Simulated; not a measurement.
## Electronic structure of C3H5B in real space

Input

```
crystal:
  periodic: [false, false, false]
  atoms:
    - {symbol: C, position_ang: [-1.394982, 1.271049, -0.864601]}
    - {symbol: C, position_ang: [-0.468443, 0.844106, -0.215950]}
    - {symbol: B, position_ang: [0.689068, 0.310259, 0.597991]}
    - {symbol: C, position_ang: [0.873313, -1.203766, 0.902886]}
    - {symbol: H, position_ang: [1.501174, 1.100624, 0.988532]}
    - {symbol: H, position_ang: [-2.210550, 1.650351, -1.436265]}
    - {symbol: H, position_ang: [1.726019, -1.549196, 0.299594]}
    - {symbol: H, position_ang: [0.016619, -1.833206, 0.662228]}
    - {symbol: H, position_ang: [1.178844, -1.371003, 1.940205]}
basis:
  gaussian: {orbitals: def2-TZVPP}
hamiltonian: {xc: pbe0, dispersion: d4}
output: {orbitals: {seedname: orbitals}}
```

Launched as:

```sh
dft run in.yaml --threads 2 --pin off --events-out ev --progress --plain --max-ram 4352MiB
```

Geometry: PBE0-D4/def2-TZVP.

The calculation used an electronic-structure code, RKS PBE0-D4/def2-TZVPP.

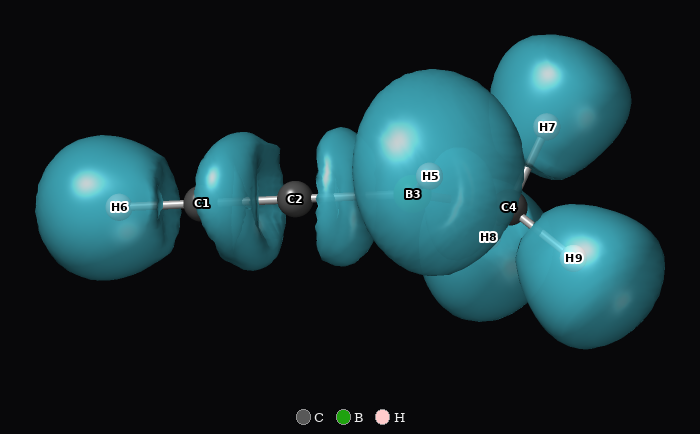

Figure 1. Isosurface of the electron localisation function at 0.8 (cyan), seen from one side. Core shells and regions of very low density are left out.

Question: Describe the localisation domains.

Answer: The surface consists of two regions between bonded B–C atoms (shared pairs), one region between bonded C–C atoms (shared pairs) and five regions around hydrogen nuclei. Profiles from the grid: C–C (1.21 Å): the ELF peaks at about 0.85 between the atoms: a short, multiple covalent bond. C–B (1.51 Å): the ELF peaks at about 0.95 between the atoms, as expected for localised, covalent bonding.

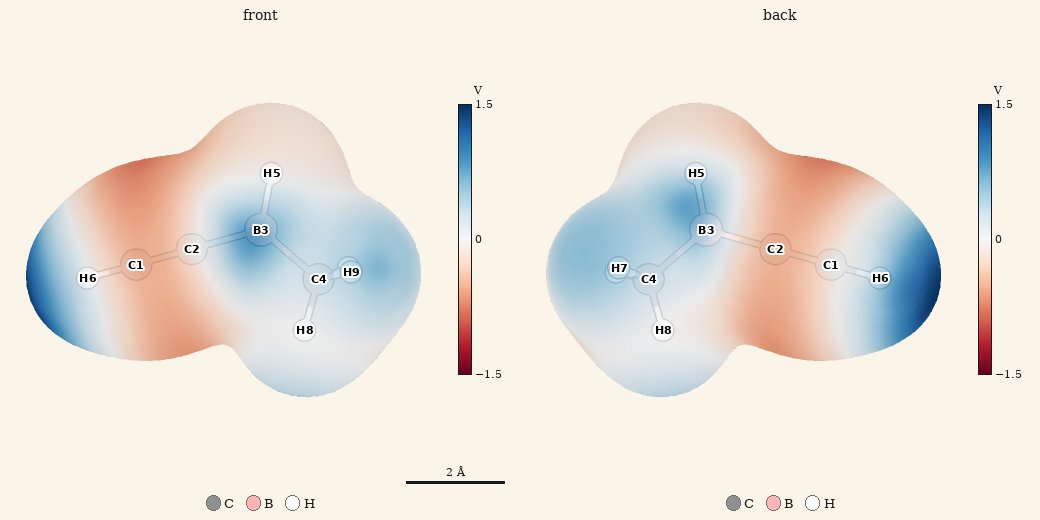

Figure 2. The electrostatic potential painted on the density surface at 0.001 e/bohr³, seen from the front and from behind; red is negative and blue positive.

Question: Where is the surface potential most negative and most positive?

Answer: The most negative region (about −0.8 V) lies over C1 and C2, the most positive (about +1.5 V) over H6.

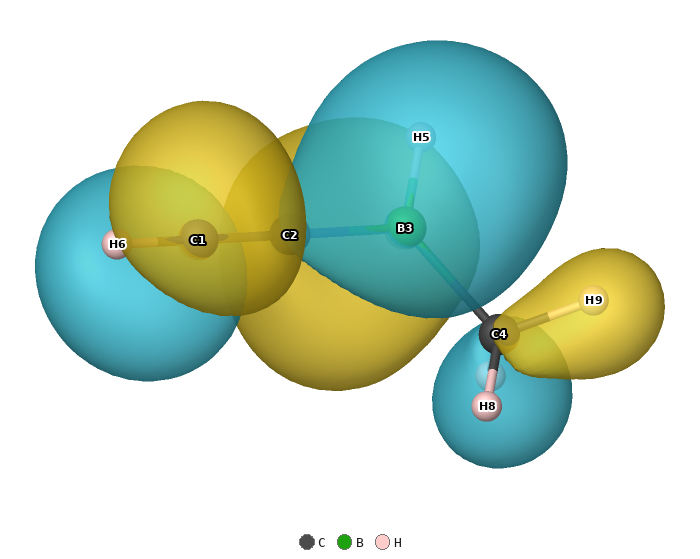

Figure 3. The LUMO at ±0.06 Å⁻³ᐟ² (yellow and cyan are the two phases), seen at a tilt.

Question: What is the character of this orbital?

Answer: It lies mainly on B3 (about 45 %), C1 (about 20 %), C2 (about 15 %) and C4 (about 5 %). Its energy is −1.87 eV.

Time and hardware: the PBE0-D4/def2-TZVPP run behind this (9 atoms in its input) took 1.9 s on 2 threads of Arm Neoverse V2. The host was shared, and the program was a development build.
